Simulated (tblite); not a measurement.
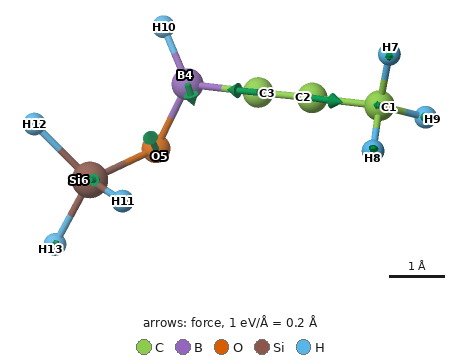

Starting geometry of C₃H₇BOSi with the computed forces as green arrows. Style: ball-and-stick. Shown at a tilt.

Theory: GFN2-xTB geometry optimisation, gas phase in tblite. 

Q: Is this structure relaxed? If not, where do the atoms go?

A: It isn't relaxed: the largest force vector, on O5, is 3.52 eV/Å. The final displacements have little in common with the starting forces (cosine between the two patterns 0.28). The largest moves after the best rigid fit, 0.94 Å, are those of O5 and H10. By element the largest moves are O 0.94 Å, H 0.93 Å, B 0.23 Å, Si 0.22 Å, C 0.14 Å. Among the contacts that change: B4–Si6 2.553 → 2.861 Å, B4–O5 1.474 → 1.325 Å, O5–Si6 1.716 → 1.610 Å, C1–C2 1.479 → 1.446 Å. Bond angles that change, for instance: B4–O5–Si6 106.1° → 154.2°, O5–Si6–H12 110.6° → 103.9°, O5–Si6–H13 109.5° → 104.3°. Among other motions, groups turn about B4–O5 by about 95°, O5–Si6 by about 65°. Over 90 geometry steps the energy falls by 22.3 kcal/mol. The run took 0.47 s on 1 thread of Arm Neoverse V1, on a shared host.
